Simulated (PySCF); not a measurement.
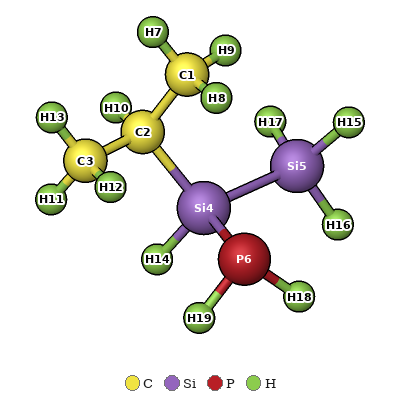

The molecule: C₃H₁₃PSi₂, SMILES CC(C)[Si@@H]([SiH3])P.

Kohn-Sham orbital energies near the frontier, PBE0/def2-SVPD in PySCF, at a GFN2-xTB geometry (no frequency check), isolated molecule; empty levels in grey, levels within 0.03 eV side by side.

Where do the frontier orbitals lie?

Answer. HOMO at −7.34 eV, LUMO at −0.15 eV, 7.18 eV apart.

On which atoms do HOMO and LUMO mostly sit?

Answer. HOMO: P6 60 %, Si4 15 %, H18/H19 6 % each. LUMO: P6 24 %, Si4 23 %, Si5 22 % (Löwdin shares).

List the levels with the atoms that carry most of them (a dash for levels above zero or within 0.03 eV of another, where shares mean little).

Answer.
| orbital | energy (eV) | Löwdin shares |
| --- | --- | --- |
| LUMO+1 | −0.02 | Si4 26 %, Si5 16 %, P6 14 % |
| LUMO | −0.15 | P6 24 %, Si4 23 %, Si5 22 % |
| HOMO | −7.34 | P6 60 %, Si4 15 %, H18/H19 6 % each |
| HOMO−1 | −7.96 | C2 29 %, Si4 22 %, Si5 9 % |
| HOMO−2 | −8.42 | Si4 26 %, Si5 21 %, P6 14 % |

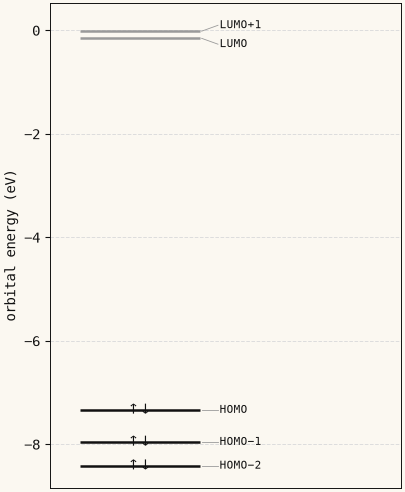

Note: the tight-binding geometry is rougher than a DFT one and adds to the error; one conformer of a flexible molecule; empty levels above zero depend strongly on the basis.

Cost: the TDDFT PBE0/def2-SVPD run behind this (19 atoms in its input) took 34 s of wall time on one thread of Arm Neoverse V2, with a peak memory of 0.94 GiB. The host was shared with other jobs.
